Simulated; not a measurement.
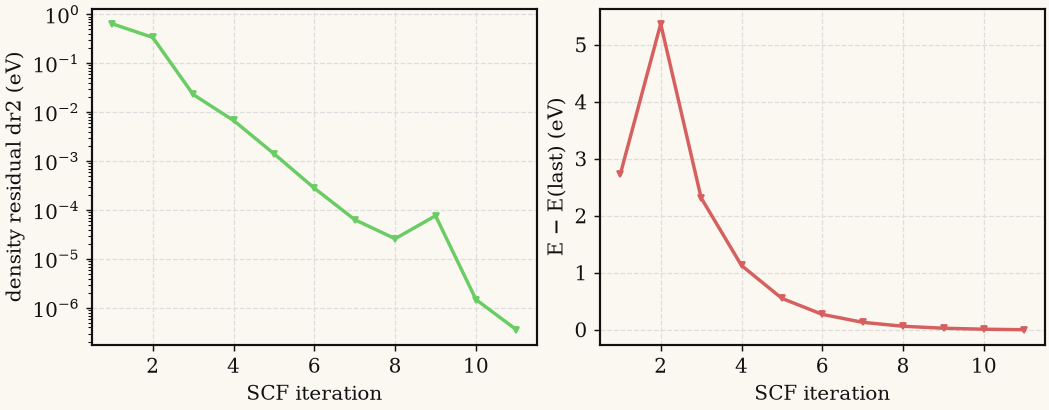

The plot shows the SCF iterations of a calculation: density residual dr2, Harris–Foulkes energy less its last value.

Program: an electronic-structure code.

```
crystal:
  lattice:
    - [2.055743141, 1.1868838558, 7.627792307]
    - [-2.055743141, 1.1868838558, 7.627792307]
    - [0.0, -2.3737677117, 7.6277923069]
  atoms:
    - { symbol: Rb, position: [0.5, 0.5, 0.5] }
    - { symbol: Gd, position: [0.0, 0.0, 0.0], spin: 7.68, spin_axis: [1.0, 0.0, 0.0] }
    - { symbol: S, position: [0.2694319893, 0.2694319893, 0.2694319893] }
    - { symbol: S, position: [0.7305680107, 0.7305680107, 0.7305680107] }
basis:
  ecutwfc: 420
  ecutrho_ratio: 4
kpoints:
  mp_grid: { grid: [6, 6, 6] }
hamiltonian:
  xc: lda
  hubbard: { sites: [{ species: Gd, l: f, u_eff: 6.0 }] }
scf:
  occupations: { method: gaussian, width: 0.05 }
  lower_state_search: "off"
output:
  forces: true
  stress: false
  eigenvalues: true
  populations: true
  hubbard: { sites: [{ species: Gd, l: f }] }
magnetization:
  noncollinear: true
  spin_orbit: false
  spin_spiral: { q: [0.25, -0.09140378, 0.09140378] }
```

Run as:
```bash
dft run input.yaml --threads 4 --pin off --max-ram 9216MiB --backend cpu --events-out ev --progress --plain --runs-dir out
```

> How did this run end?

It did not finish: the time limit cut it off after 11 iterations. The residual is still falling at the last step (down to 4 × 10⁻⁷).

A run of the LDA+U single point behind this (4 atoms in its input) was stopped at its time limit after 2.2 min of wall time on 4 threads of Arm Neoverse V1, with a peak memory of 3 GiB. The host was shared, so the time is rough. The program was a development build.
